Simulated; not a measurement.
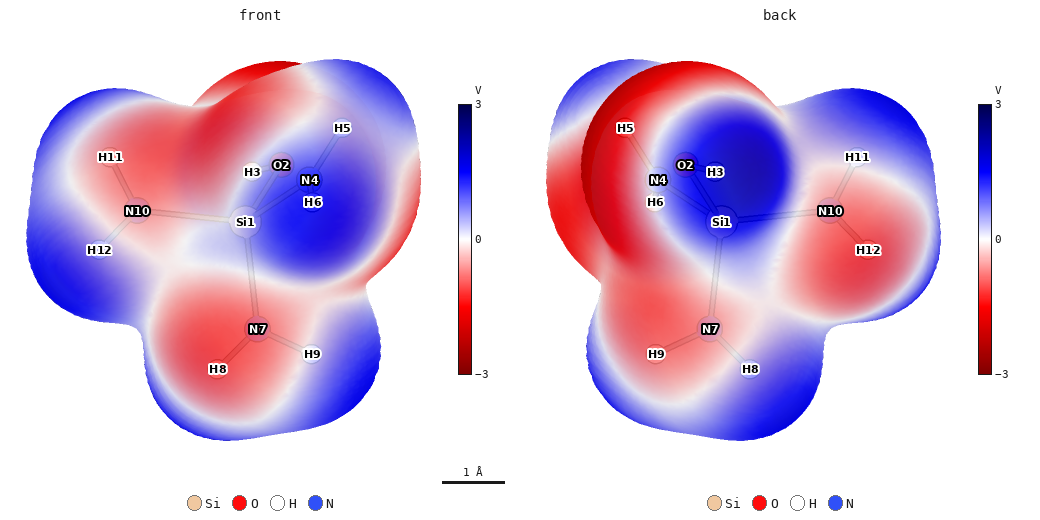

Figure. H₇N₃OSi. The electrostatic potential painted on the density surface at 0.002 e/bohr³, seen from the front and from behind; the colour scale runs from red (negative) to blue (positive).

Computed with RKS PBE/6-31G.

```csv
atom,x (Å),y (Å),z (Å)
Si,-0.0115,-0.0337,-0.0764
O,0.1202,-0.2844,1.6481
H,-0.7081,-0.4915,2.1332
N,1.6936,0.1094,-0.4496
H,2.3960,-0.1574,0.2325
H,2.0422,0.3801,-1.3621
N,-0.7728,1.3859,-0.7739
H,-1.7755,1.4520,-0.9205
H,-0.2672,2.2630,-0.8515
N,-1.0625,-1.3405,-0.6344
H,-1.0320,-2.2698,-0.2246
H,-1.5261,-1.2947,-1.5378
```

Where is the surface potential most negative and most positive?

Answer. The most negative region (about −2.3 V) lies over O2, the most positive (about +2.0 V) over H3. O2 is a likely acceptor of a hydrogen bond.

The PBE/6-31G relaxation behind this (12 atoms in its input) needed 80 s on one thread of Arm Neoverse N1, with a peak memory of 0.14 GiB. The host was shared, so the time is rough. The program was a development build.
